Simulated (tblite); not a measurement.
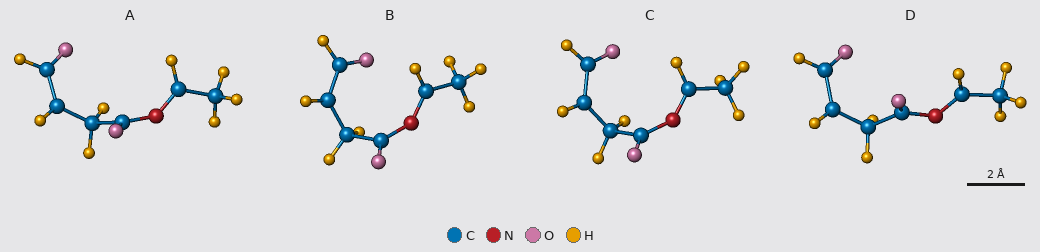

4 geometries from one relaxation of C6H8NO2 (multiplicity 2), in shuffled order. The picture is a ball-and-stick view, seen at a tilt.

Theory: GFN2-xTB geometry optimisation, gas phase in tblite 0.8.0. 

Q: Order the frames from highest to lowest energy.

A: D, A, C, B. They are steps 0, 53, 97, 175, at +56.5 kJ/mol, +14.3 kJ/mol, +5.95 kJ/mol relative to the last. An O atom moves most after the best rigid fit: 2.16 Å. Largest moves by element: O 2.16 Å, H 1.71 Å, C 1.26 Å, N 0.58 Å. Near-neighbour distances that change, for instance: C–C 1.529 → 1.583 Å, C–C 1.466 → 1.413 Å, C–N 1.373 → 1.324 Å, C–O 1.246 → 1.201 Å. Among the angles between lasting bonds that change: C–N–C 115.9° → 140.0°, N–C–O 124.2° → 128.5°, H–C–H 108.3° → 112.3°. Groups turn about C–N by about 75°, C–C by about 70°. After 175 geometry steps the energy has fallen by 56.5 kJ/mol.

Timing: the GFN2-xTB geometry optimisation behind this (17 atoms in its input) took 0.95 s on one thread of Arm Neoverse V2, with a peak memory of 0.18 GiB. The host was shared with other jobs.
